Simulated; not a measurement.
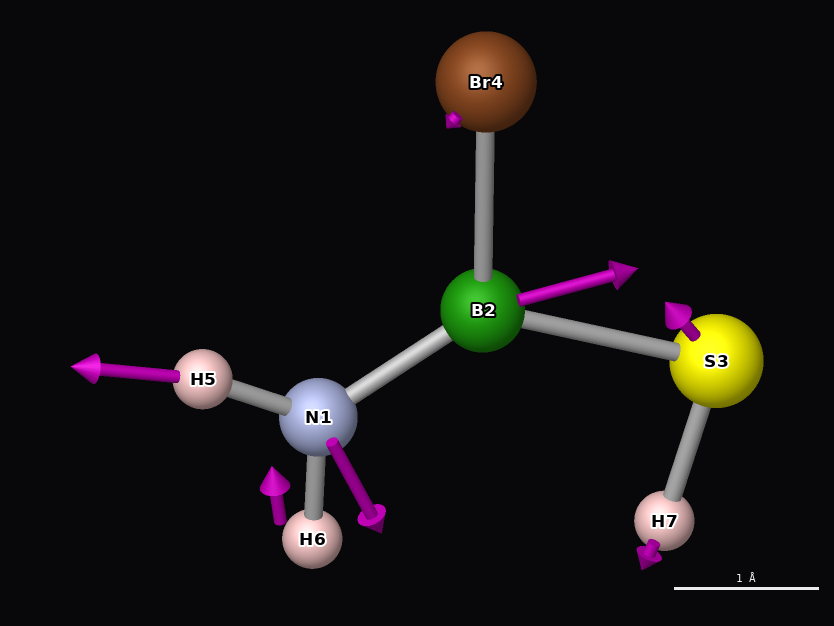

Arrows show the forces on the atoms, 0.5 Å of arrow for 1 eV/Å; forces under a tenth of the largest aren't drawn. Level of theory: RHF-CCSD(T) (frozen core)/def2-TZVPP.

Q: Along which bond is the force strongest?

A: N1–H5, now 0.975 Å: the forces push its atoms apart, so a first step downhill lengthens it.

List the force components in the frame of the picture (x right, y up, z towards the viewer), in eV/Å.

```csv
atom,Fx,Fy,Fz
N1,0.69,−1.27,−1.10
B2,1.67,0.45,−0.34
S3,−0.41,0.48,0.52
Br4,−0.16,−0.18,−0.07
H5,−1.49,0.14,0.63
H6,−0.12,0.77,0.58
H7,−0.18,−0.39,−0.22
```

Time and hardware: the CCSD(T)/def2-TZVPP run behind this (7 atoms in its input) took 3.5 min of wall time on 4 threads (processor not recorded). The program was a development build.
